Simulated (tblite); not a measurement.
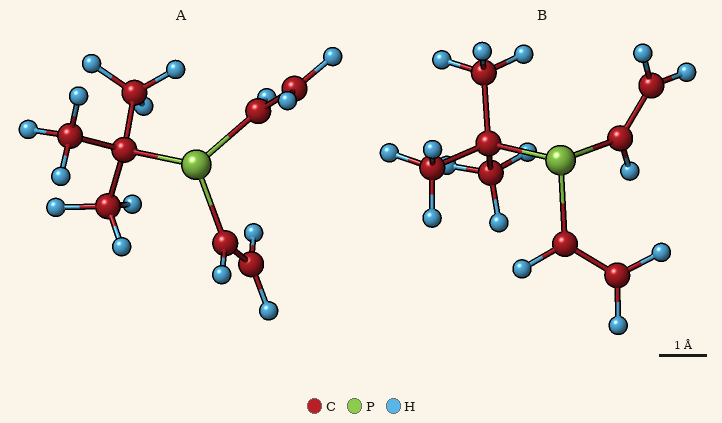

Two geometries of C8H15P, drawn at one scale. One is the start of a relaxation, the other its converged end. Style: ball-and-stick. Shown at a tilt.

All numbers below come from GFN2-xTB geometry optimisation, gas phase (tblite 0.8.0). 

Question: Which one is relaxed?

Answer: Structure B is the relaxed one. The atom that moves furthest after the best rigid fit is an H atom (2.08 Å). By element the largest moves are H 2.08 Å, C 1.37 Å, P 0.24 Å. Some distances before and after: C–P 1.850 → 1.904 Å, C–H 1.139 → 1.090 Å, C–H 1.118 → 1.089 Å, C–H 1.056 → 1.084 Å. Among the angles between lasting bonds that change: C–P–C 114.8° → 100.0°, C–P–C 110.8° → 99.4°, C–P–C 108.8° → 98.7°. Groups turn about C–P by about 55°, C–P by about 50°, C–C by about 40°. After 219 geometry steps the energy has fallen by 32.9 kcal/mol. The run took 3.4 s on 1 thread of Arm Neoverse N1, on a shared host.
